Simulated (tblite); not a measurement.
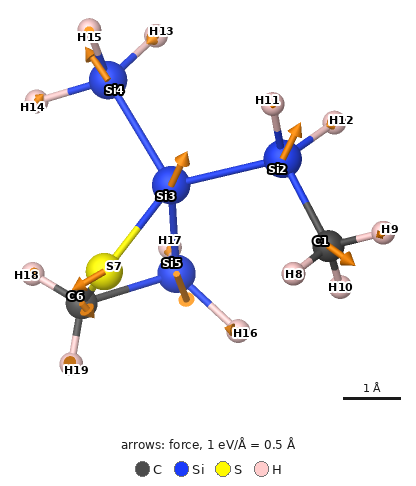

Starting geometry of C2H12SSi4 with the computed forces as orange arrows. A ball-and-stick model, seen at a tilt.

These are results of GFN2-xTB geometry optimisation, gas phase (tblite), not measurements. 

### What follows when this structure is relaxed?

It isn't relaxed: the largest force vector, on Si5, is 2.49 eV/Å. The final displacements have little in common with the starting forces (cosine between the two patterns 0.18). After 133 geometry steps the energy has fallen by 16.8 kcal/mol. The largest move after the best rigid fit is that of H19, 1.26 Å. By element the largest moves are H 1.26 Å, C 0.54 Å, S 0.50 Å, Si 0.41 Å. Some distances before and after: Si3–Si5 2.202 → 2.360 Å, Si2–Si3 2.246 → 2.351 Å, Si3–Si4 2.250 → 2.337 Å, Si3–S7 2.144 → 2.227 Å. Among the angles between lasting bonds that change: Si5–C6–S7 96.3° → 104.8°, Si2–Si3–S7 115.5° → 107.6°, S7–C6–H19 113.7° → 107.5°. Among other motions, torsion angles change about C6–S7 by about 35°, Si5–C6 by about 35°, Si3–S7 by about 30°.

Run time: the GFN2-xTB geometry optimisation behind this (19 atoms in its input) needed 3 s of wall time on one thread of Arm Neoverse N1, with a peak memory of 0.18 GiB. The host was shared with other jobs, which can slow a run.
